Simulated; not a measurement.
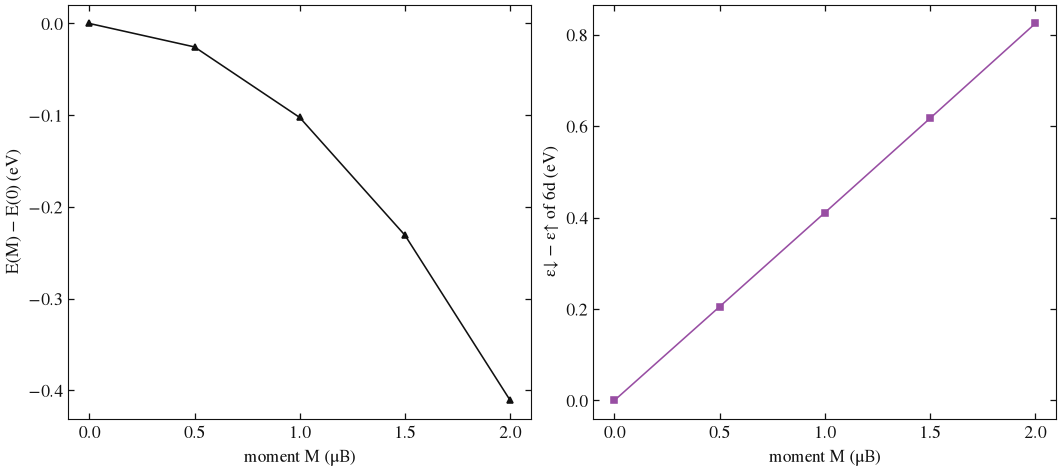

For Rf in [Rn] 5f14 6d2 7s2, the spin moment of the 6d shell is fixed at a series of values. Method: scalar-relativistic Kohn-Sham, LDA (Slater exchange, Perdew-Wang correlation), spin-polarised, spherical densities, finite nucleus; computed with the in-house radial solver. The plot shows the energy and the exchange splitting.

### What is the spin-polarisation energy, and which exchange integral follows?

The energy falls with the moment, to −0.411 eV at M = 2 μB, the largest moment run, in line with Hund's first rule (at fractional spins the functional's fractional-spin error adds to the fall). A fit E = −I M²/4 gives an exchange integral I of about 0.41 eV, and the exchange splitting grows nearly in proportion to M, to 0.825 eV (0.41 eV per μB).

Timing: 5 timed runs behind this took 0.46 to 0.51 s of wall time each (median 0.47 s), on one thread (processor not recorded).
